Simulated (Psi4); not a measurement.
**GeBH4: single-point calculation**

- system: GeBH4, multiplicity 2
- method: r2SCAN/def2-SVP, UKS, dispersion D4 (Psi4 1.11)

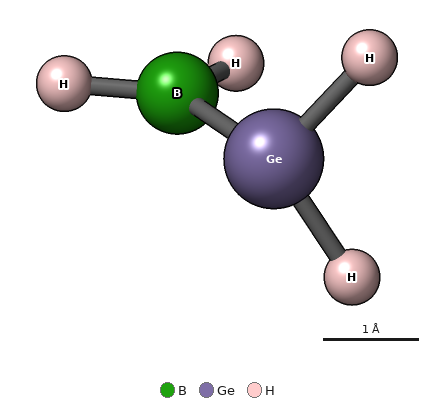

Figure 1. The input geometry (ball-and-stick view, seen at a tilt). Sticks mark near contacts. Bond lengths as drawn: B–Ge 2.06 Å, B–H 1.19 Å and Ge–H 1.54 Å.

### Input (calc.in)
```
memory 1600 mb

molecule molecule1 {
  0 2
  B      0.007500    -1.219800     0.268100
  Ge     0.048900     0.786100    -0.183400
  H     -1.044400    -1.784600     0.312800
  H      0.997700    -1.849300     0.488600
  H     -0.601100     1.019700    -1.562200
  H     -0.799800     1.566200     0.840700
  units angstrom
  symmetry c1
}

set basis def2-SVP
set reference uks

energy_value, wavefunction = energy('r2scan-d4', return_wfn=True)
```

Run as:
```bash
psi4 -n 1 calc.in calc.out
```

### The program's output
```
Psi4 1.11 release

   => Loading Basis Set <=

    Name: DEF2-SVP
    Role: ORBITAL
    Keyword: BASIS

   => R2SCAN-D4(BJ,EEQ)ATM: Empirical Dispersion <=

        a1 =       0.515592
        a2 =       5.773429
       alp =      16.000000
        s6 =       1.000000
        s8 =       0.601875
        s9 =       1.000000
        ga =       3.000000
        gc =       2.000000
        wf =       6.000000

         ---------------------------------------------------------
                                   SCF
                              UKS Reference
                        1 Threads,   1525 MiB Core
         ---------------------------------------------------------

  ==> Geometry <==

    Molecular point group: c1
    Full point group: C1

    Geometry (in Angstrom), charge = 0, multiplicity = 2:

       Center              X                  Y                   Z               Mass
    ------------   -----------------  -----------------  -----------------  -----------------
         B           -0.017661229736    -1.710168840780     0.386409499088    11.009305360000
         GE           0.023738770264     0.295731159220    -0.065090500912    73.921177761000
         H           -1.069561229736    -2.274968840780     0.431109499088     1.007825032230
         H            0.972538770264    -2.339668840780     0.606909499088     1.007825032230
         H           -0.626261229736     0.529331159220    -1.443890500912     1.007825032230
         H           -0.824961229736     1.075831159220     0.959009499088     1.007825032230

  Running in c1 symmetry.

  Rotational constants: A =      2.67106  B =      0.29895  C =      0.29815 [cm^-1]
  Rotational constants: A =  80076.43134  B =   8962.25540  C =   8938.17618 [MHz]
  Nuclear repulsion =   82.258080677610920

  Charge       = 0
  Multiplicity = 2
  Electrons    = 41
  Nalpha       = 21
  Nbeta        = 20

  ==> Algorithm <==

  SCF Algorithm Type is DF.
  DIIS enabled.
  MOM disabled.
  Fractional occupation disabled.
  Guess Type is SAD.
  Energy threshold   = 1.00e-06
  Density threshold  = 1.00e-06
  Integral threshold = 1.00e-12

  ==> Primary Basis <==

  Basis Set: DEF2-SVP
    Blend: DEF2-SVP
    Number of shells: 30
    Number of basis functions: 66
    Number of Cartesian functions: 70
    Spherical Harmonics?: true
    Max angular momentum: 2

  ==> DFT Potential <==

   => LibXC <=

    Version 7.1.2

   => Composite Functional: R2SCAN-D4BJEEQATM <=

    r2SCAN Meta-GGA XC Functional  (0.1021/acs.jpclett.0c02405)

    Deriv               =              1
    GGA                 =           TRUE
    Meta                =           TRUE

    Exchange Hybrid     =          FALSE
    MP2 Hybrid          =          FALSE

   => Exchange Functionals <=

    1.0000   XC_MGGA_X_R2SCAN

   => Correlation Functionals <=

    1.0000   XC_MGGA_C_R2SCAN

   => LibXC Density Thresholds  <==

    XC_MGGA_C_R2SCAN:  1.00E-15
    XC_MGGA_X_R2SCAN:  1.00E-11

   => Molecular Quadrature <=

    Radial Scheme          =       TREUTLER
    Pruning Scheme         =           NONE
    Nuclear Scheme         =       TREUTLER

    Blocking Scheme        =         OCTREE
    BS radius alpha        =              1
    Pruning alpha          =              1
    Radial Points          =             75
    Spherical Points       =            302
    Total Points           =         130257
    Total Blocks           =           1030
    Max Points             =            256
    Max Functions          =             66
    Weights Tolerance      =       1.00E-15

   => Loading Basis Set <=

    Name: (DEF2-SVP AUX)
    Role: JKFIT
    Keyword: DF_BASIS_SCF

  ==> Integral Setup <==

  DFHelper Memory: AOs need 0.016 GiB; user supplied 0.620 GiB.
  SCF_SUBTYPE=INCORE selected. In-core MEM_DF algorithm will be used.
  Using in-core AOs.

  ==> MemDFJK: Density-Fitted J/K Matrices <==

    J tasked:                   Yes
    K tasked:                    No
    wK tasked:                   No
    Memory [MiB]:               634
    Algorithm:                 Core
    Schwarz Cutoff:           1E-12
    Mask sparsity (%):       0.2296
    Fitting Condition:        1E-10

   => Auxiliary Basis Set <=

  Basis Set: (DEF2-SVP AUX)
    Blend: DEF2-UNIVERSAL-JKFIT
    Number of shells: 109
    Number of basis functions: 413
    Number of Cartesian functions: 540
    Spherical Harmonics?: true
    Max angular momentum: 5

  Cached 100.0% of DFT collocation blocks in 0.498 [GiB].

  Minimum eigenvalue in the overlap matrix is 5.7540643724E-03.
  Reciprocal condition number of the overlap matrix is 1.2926152943E-03.
    Using symmetric orthogonalization.

  ==> Pre-Iterations <==

  SCF Guess: Superposition of Atomic Densities via on-the-fly atomic UHF (no occupation information).

   -------------------------
    Irrep   Nso     Nmo
   -------------------------
     A         66      66
   -------------------------
    Total      66      66
   -------------------------

  ==> Iterations <==

                           Total Energy        Delta E     RMS |[F,P]|

   @DF-UKS iter SAD: -2100.41940419619323   -2.10042e+03   0.00000e+00
   @DF-UKS iter   1: -2102.42171625173296   -2.00231e+00   3.65392e-02 ADIIS/DIIS
   @DF-UKS iter   2: -2093.40681260230440    9.01490e+00   1.13943e-01 ADIIS
   @DF-UKS iter   3: -2103.37604544282749   -9.96923e+00   2.45221e-02 ADIIS/DIIS
   @DF-UKS iter   4: -2103.84389704093974   -4.67852e-01   1.77143e-03 ADIIS/DIIS
   @DF-UKS iter   5: -2103.85120300075187   -7.30596e-03   1.20178e-03 ADIIS/DIIS
   @DF-UKS iter   6: -2103.85626959237152   -5.06659e-03   8.74797e-05 DIIS
   @DF-UKS iter   7: -2103.85629816192341   -2.85696e-05   1.94207e-05 DIIS
   @DF-UKS iter   8: -2103.85629958165828   -1.41973e-06   3.29766e-06 DIIS
   @DF-UKS iter   9: -2103.85629963151496   -4.98567e-08   1.29230e-06 DIIS
   @DF-UKS iter  10: -2103.85629964150212   -9.98716e-09   4.72084e-07 DIIS
  Energy and wave function converged.

  ==> Post-Iterations <==

   Electrons on quadrature grid:
      Nalpha   =   20.9999980474 ; deviation = -1.953e-06
      Nbeta    =   20.0000003596 ; deviation = 3.596e-07
      Ntotal   =   40.9999984070 ; deviation = -1.593e-06

   @Spin Contamination Metric:   3.048810981E-03
   @S^2 Expected:                7.500000000E-01
   @S^2 Observed:                7.530488110E-01
   @S   Expected:                5.000000000E-01
   @S   Observed:                5.000000000E-01

    Orbital Energies [Eh]
    ---------------------

    Alpha Occupied:

       1A   -398.093230     2A    -49.563113     3A    -44.066753
       4A    -44.065164     5A    -44.064834     6A     -6.677569
       7A     -6.146884     8A     -4.302674     9A     -4.299203
      10A     -4.297853    11A     -1.113111    12A     -1.113067
      13A     -1.111793    14A     -1.109352    15A     -1.108535
      16A     -0.534850    17A     -0.450638    18A     -0.339310
      19A     -0.321010    20A     -0.281835    21A     -0.194046

    Alpha Virtual:

      22A     -0.114341    23A      0.043899    24A      0.059684
      25A      0.065981    26A      0.139971    27A      0.143726
      28A      0.191034    29A      0.235140    30A      0.273764
      31A      0.287880    32A      0.291909    33A      0.329060
      34A      0.346172    35A      0.372917    36A      0.417451
      37A      0.491335    38A      0.497616    39A      0.526746
      40A      0.599878    41A      0.672086    42A      0.681522
      43A      0.820096    44A      0.831241    45A      0.939652
      46A      1.088884    47A      1.276993    48A      1.341204
      49A      1.362129    50A      1.435733    51A      1.573414
      52A      1.612825    53A      1.714550    54A      1.752236
      55A      1.796030    56A      1.820437    57A      1.916628
      58A      1.967180    59A      2.064434    60A      2.461409
      61A      2.465828    62A      2.493568    63A      2.558614
      64A      2.592793    65A      2.714438    66A      2.720692

    Beta Occupied:

       1A   -398.091669     2A    -49.563339     3A    -44.065057
       4A    -44.064974     5A    -44.064595     6A     -6.677036
       7A     -6.145733     8A     -4.299772     9A     -4.298488
      10A     -4.297131    11A     -1.110031    12A     -1.108804
      13A     -1.107548    14A     -1.106965    15A     -1.106567
      16A     -0.517403    17A     -0.440805    18A     -0.334561
      19A     -0.313076    20A     -0.273666

    Beta Virtual:

      21A     -0.113213    22A     -0.112360    23A      0.060936
      24A      0.085472    25A      0.085760    26A      0.147292
      27A      0.158662    28A      0.206037    29A      0.248133
      30A      0.282379    31A      0.296377    32A      0.300739
      33A      0.351767    34A      0.362631    35A      0.392500
      36A      0.435884    37A      0.512283    38A      0.519134
      39A      0.546753    40A      0.617343    41A      0.681904
      42A      0.687579    43A      0.825798    44A      0.846286
      45A      0.945336    46A      1.095018    47A      1.283101
      48A      1.347995    49A      1.367146    50A      1.437310
      51A      1.576078    52A      1.616273    53A      1.716775
      54A      1.757025    55A      1.802798    56A      1.824816
      57A      1.917319    58A      1.971342    59A      2.069662
      60A      2.467227    61A      2.473627    62A      2.498891
      63A      2.564322    64A      2.597900    65A      2.718699
      66A      2.724995

    Final Occupation by Irrep:
              A
    DOCC [    20 ]
    SOCC [     1 ]
    NA   [    21 ]
    NB   [    20 ]

  @DF-UKS Final Energy: -2103.85629964150212

   => Energetics <=

    Nuclear Repulsion Energy =             82.2580806776109199
    One-Electron Energy =               -3093.5456208012051320
    Two-Electron Energy =                 991.9379651667203461
    DFT Exchange-Correlation Energy =     -84.5060956099979421
    Empirical Dispersion Energy =          -0.0006290746303717
    VV10 Nonlocal Energy =                  0.0000000000000000
    Total Energy =                      -2103.8562996415021189

  UHF NO Occupations:
  HONO-2 :   19  A 1.9997556
  HONO-1 :   20  A 1.9990322
  HONO-0 :   21  A 1.0000000
  LUNO+0 :   22  A 0.0009678
  LUNO+1 :   23  A 0.0002444
  LUNO+2 :   24  A 0.0002202
  LUNO+3 :   25  A 0.0000695

Computation Completed

Properties will be evaluated at   0.000000,   0.000000,   0.000000 [a0]

Properties computed using the SCF density matrix

 Multipole Moments:

 ------------------------------------------------------------------------------------
     Multipole            Electronic (a.u.)      Nuclear  (a.u.)        Total (a.u.)
 ------------------------------------------------------------------------------------

 L = 1.  Multiply by 2.5417464519 to convert [e a0] to [Debye]
 Dipole X            :          1.6600928           -1.6571205            0.0029723
 Dipole Y            :          3.7457406           -3.9626092           -0.2168685
 Dipole Z            :         -0.7106822            0.7602169            0.0495347
 Magnitude           :                                                    0.2224736

 ------------------------------------------------------------------------------------

	total time  =         18 seconds =       0.30 minutes

    Psi4 run time: 0:00:17.93
```

### Key numbers

| quantity | value |
| --- | --- |
| outcome | converged |
| total energy | −2103.856300 hartree |
| dispersion energy | −0.000629 hartree |
| basis functions | 66 |
| ⟨S²⟩ | 0.753 |
| dipole moment | 0.57 D |
| hardware | 1 thread of Intel Xeon @ 2.50GHz (Skylake/Cascade Lake), 176 GiB of memory available, shared host |
| wall time | 20 s |
| peak memory | 0.75 GiB |
